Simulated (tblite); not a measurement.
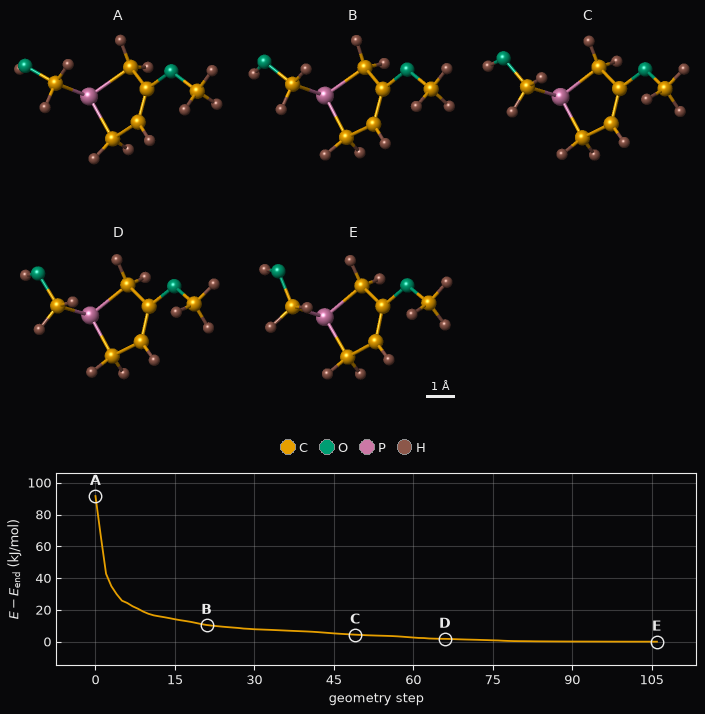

Frames of a relaxation of C6H11O2P, marked on the history of the run. The picture is a ball-and-stick view, seen at a tilt.

Method: tblite, GFN2-xTB geometry optimisation, gas phase. 

> Describe the path.

An H atom moves most after the best rigid fit: 0.98 Å. By element the largest moves are H 0.98 Å, O 0.84 Å, C 0.26 Å, P 0.23 Å. Among the contacts that change: C–O 1.431 → 1.359 Å, C–C 1.264 → 1.329 Å, C–H 1.131 → 1.077 Å, C–O 1.369 → 1.406 Å. Among the angles between lasting bonds that change: C–P–C 107.4° → 96.6°, C–O–H 117.4° → 108.8°, C–P–C 104.5° → 96.1°. Among other motions, torsion angles change about C–P by about 45°, C–O by about 40°, C–O by about 20°. Over 106 geometry steps the energy falls by 91.6 kJ/mol. From step 0 to 21: an H atom moves most (0.23 Å), energy −81.1 kJ/mol. From step 21 to 49: H atoms move most (0.33 Å), energy −6.07 kJ/mol. From step 49 to 66: an H atom moves most (0.39 Å), energy −2.65 kJ/mol. From step 66 to 106: an H atom moves most (0.28 Å), energy −1.77 kJ/mol.

| step | E − E(0), kJ/mol |
| --- | --- |
| 0 | 0.00 |
| 1 | -25.06 |
| 2 | -48.92 |
| 3 | -56.71 |
| 4 | -61.76 |
| 5 | -65.83 |
| 6 | -67.30 |
| 7 | -69.34 |
| 8 | -70.89 |
| 9 | -72.68 |
| 10 | -74.09 |
| 15 | -77.53 |
| 20 | -80.58 |
| 25 | -82.49 |
| 30 | -83.82 |
| 35 | -84.50 |
| 40 | -85.23 |
| 45 | -86.41 |
| 50 | -87.39 |
| 55 | -87.99 |
| 61 | -89.27 |
| 66 | -89.87 |
| 71 | -90.38 |
| 76 | -90.86 |
| 81 | -91.33 |
| 86 | -91.48 |
| 91 | -91.55 |
| 96 | -91.59 |
| 101 | -91.62 |
| 106 | -91.64 |
